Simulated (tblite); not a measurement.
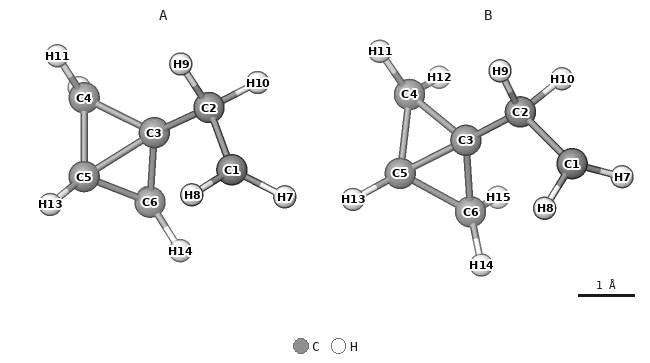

Two geometries of C$_{6}$H$_{9}$ (multiplicity 2), drawn at one scale. One is the start of a relaxation, the other its converged end. The picture is a ball-and-stick view, seen from a free direction.

These are results of GFN2-xTB geometry optimisation, gas phase in tblite 0.8.0, not measurements. 

Which one is relaxed?

Answer. Structure A is the relaxed one. Over 85 geometry steps the energy falls by 36.9 kcal/mol. H12 moves most after the best rigid fit: 0.66 Å. By element the largest moves are H 0.66 Å, C 0.39 Å. Among the contacts that change: C2–C3 1.358 → 1.506 Å, C3–C5 1.381 → 1.483 Å, C3–C4 1.578 → 1.500 Å, C3–C6 1.570 → 1.499 Å. Bond angles that change, for instance: C2–C3–C5 161.8° → 136.4°, C3–C4–H12 107.3° → 119.3°, C2–C1–H7 110.2° → 121.2°. Cost: 0.31 s on 1 thread of Arm Neoverse V2, with other jobs on the host.
